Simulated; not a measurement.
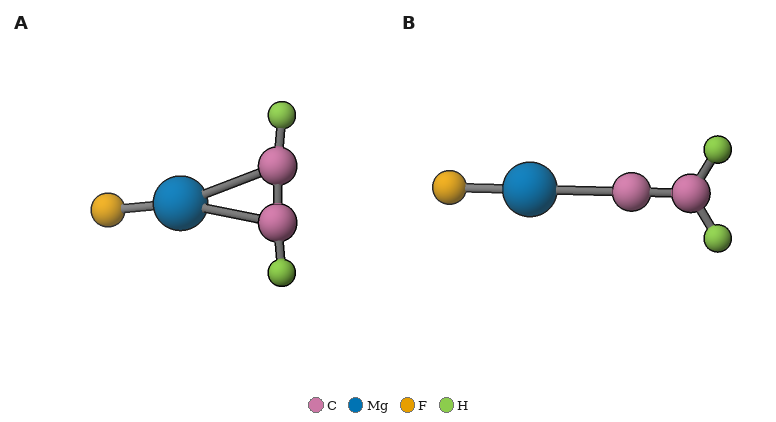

2 stationary structures of one formula. The species has charge +1 and is a spin singlet. Geometries: PBE0-D4/def2-TZVP. Electronic energies: B3LYP-D4/def2-TZVPP, without zero-point energy. No frequency run is at hand to confirm each as a minimum. Each is one conformer, not always the lowest.

Rank them by energy, lowest first.

Answer. A is lowest (C2v); B lies 0.888 eV above it.

Give E(B) − E(A) in eV at these levels too: PBE0-D4/def2-TZVPP; PBE-D4/def2-TZVPP; B3LYP-D4/def2-TZVPP; PBE0-D4/def2-TZVP; r2SCAN-D4/def2-TZVPP; RHF-CCSD(T) (frozen core)/def2-TZVPP; ωB97M-V/def2-TZVPP.

| level | E(B) − E(A) (eV) |
| --- | --- |
| PBE0-D4/def2-TZVPP | +0.965 |
| PBE-D4/def2-TZVPP | +0.971 |
| B3LYP-D4/def2-TZVPP | +0.888 |
| PBE0-D4/def2-TZVP | +0.963 |
| r2SCAN-D4/def2-TZVPP | +0.975 |
| RHF-CCSD(T) (frozen core)/def2-TZVPP | +1.015 |
| ωB97M-V/def2-TZVPP | +0.922 |

Timing: 14 timed runs behind this (inputs of 6 atoms) needed 1.5 to 37 s of wall time each (median 2.9 s), on 2 threads of Arm Neoverse V2. The hosts were shared, so the times are rough. The program was a development build.
